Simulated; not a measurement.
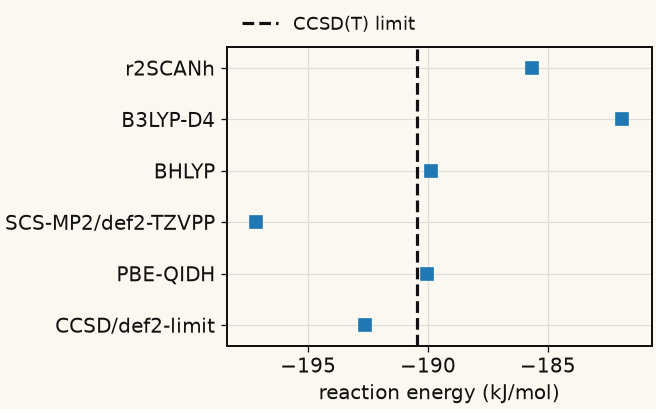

Electronic reaction energy of CH₄AlFS ([CH3][Al]([F])[SH]) + CH₅BrOSi (OC[SiH2]Br) → AlH₂SOF ([OH][Al]([F])[SH]) + C₂H₇BrSi (CC[SiH2]Br) (SMILES in brackets) at several levels (functionals in def2-TZVPP unless a basis is named), isolated molecules at PBE0-D4 triple-zeta geometries, minima by their frequencies, no zero-point or thermal terms. The line is frozen-core CCSD(T) at the basis limit (MP2 extrapolated from triple and quadruple zeta, plus CCSD(T) less MP2 in a smaller set). PBE-QIDH holds a correlation term that converges slowly with the basis, so part of the distance to the limit is basis error. No dispersion term is added to r2SCANh, BHLYP and PBE-QIDH. The distance of SCS-MP2/def2-TZVPP to the limit includes basis error.

What range do the values span, the line included?

Answer. From −197.2 kJ/mol (SCS-MP2/def2-TZVPP) to −181.9 kJ/mol (B3LYP-D4).

Give the values.

Answer.
```
             level  kJ/mol  less CCSD(T) limit
           r2SCANh  −185.7                 4.8
          B3LYP-D4  −181.9                 8.6
             BHLYP  −189.9                 0.6
SCS-MP2/def2-TZVPP  −197.2                −6.7
          PBE-QIDH  −190.1                 0.4
   CCSD/def2-limit  −192.6                −2.2
     CCSD(T) limit  −190.5                 0.0
```

Caveats: no scalar relativity up to krypton; outer-core shells are correlated without core-valence functions, which makes the correlated values less sure; one conformer of each flexible molecule.
